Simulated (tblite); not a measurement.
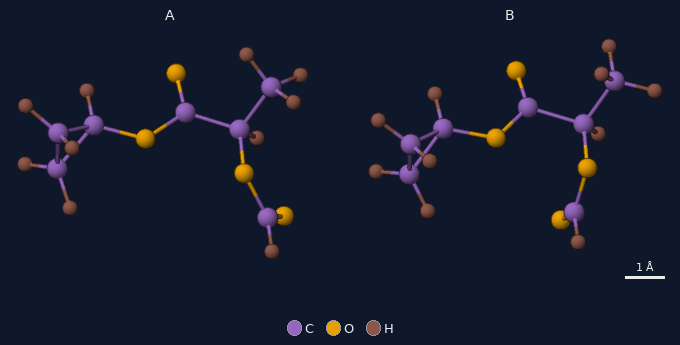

Two geometries of C7H10O4, drawn at one scale. One is the start of a relaxation, the other its converged end. Style: ball-and-stick. Shown at a tilt.

Method: GFN2-xTB geometry optimisation, gas phase (tblite 0.8.0). 

Q: Which one is relaxed?

A: Structure B is the relaxed one. After 184 geometry steps the energy has fallen by 138.0 kJ/mol. The atom that moves furthest after the best rigid fit is an O atom (1.66 Å). By element the largest moves are O 1.66 Å, H 1.13 Å, C 0.89 Å. Near-neighbour distances that change, for instance: C–O 1.289 → 1.195 Å, C–O 1.391 → 1.321 Å, C–O 1.262 → 1.202 Å, C–H 1.061 → 1.103 Å. Bond angles that change, for instance: O–C–H 124.8° → 108.5°, O–C–O 114.7° → 127.0°, C–C–O 121.3° → 111.7°. Among other motions, torsion angles change about C–C by about 60°, C–O by about 45°. The run took 1.6 s on 1 thread of Arm Neoverse V1 (shared host).
